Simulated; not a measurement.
Si31C (random alloy of the diamond Si-C (dilute carbon) line, x = 0.0312), space group P1: Lowdin charge (valence less population).

Method: Kohn-Sham DFT, PBE, PAW (set soft_2), plane waves. Settings: cutoff 420 eV, 1×1×1 k-mesh, fixed occupations, threads 4, repeats 1×1×1, PAW set soft 2. One k-point samples the zone, so gaps and level spacings can miss the band edges. The host structure and its lattice constant were typed by rule, without a check against the phase diagram.

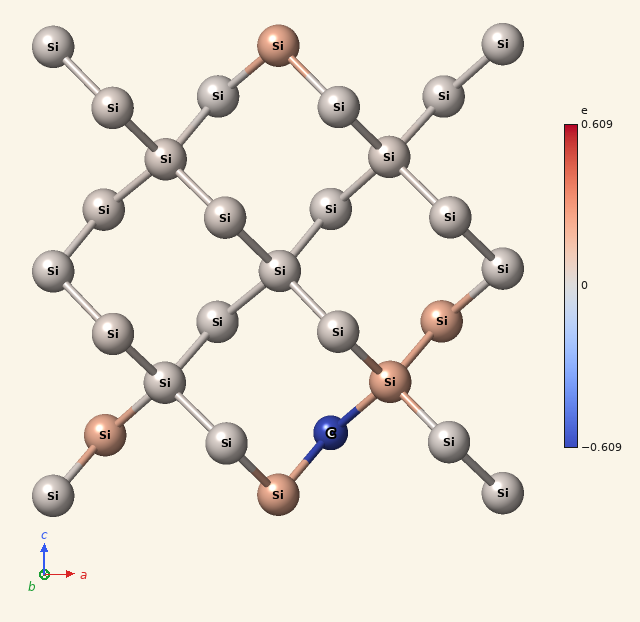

Atoms coloured by Lowdin charge (valence less population). Drawn is a slice 5 Å thick, seen along the normal of the ac plane.

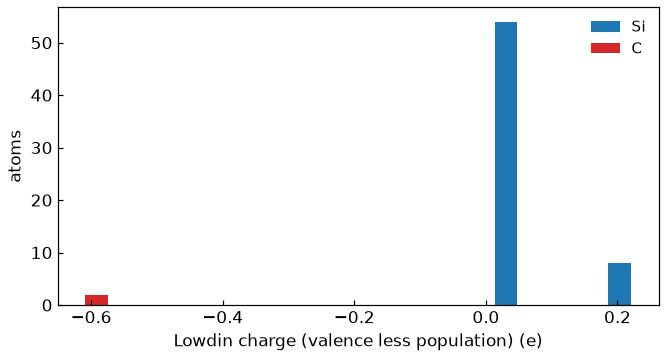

Lowdin charge (valence less population) as a stacked histogram.

**Question.** What are the main numbers here, and why do they look so?

Electrons move towards the most electronegative element, C, which turns negative. Of the Lowdin charge (valence less population) by atom, the largest in size is -0.609 e, on C50; means by element: Si 0.058, C -0.605.

Measured cost of this study's runs, whether or not they are used above (SCF and DOS, Si31C, 64 atoms, k-mesh 1×1×1), all on 4 threads of Intel Xeon 6975P-C (Granite Rapids), shared host:

| level | cutoff | runs | wall time |
| --- | --- | --- | --- |
| PBE | 420 eV | 2 | 6.3 s each |
| HSE06 | 420 eV | 1 | 70 s |
| r2SCAN | 500 eV | 1 | 14 s |
| LDA | 420 eV | 1 | 4.2 s |
| HSE06, medium-accuracy support functions | 420 eV | 1 | 4.3 min |
| PBE0 | 420 eV | 1 | 71 s |
| PBEsol | 420 eV | 1 | 4.3 s |
| B3LYP | 420 eV | 1 | 65 s |

[Hosts, paths, dates, database ids (printed as entryN), source tags and the programs' standing remarks are cut or masked in the printed files.]
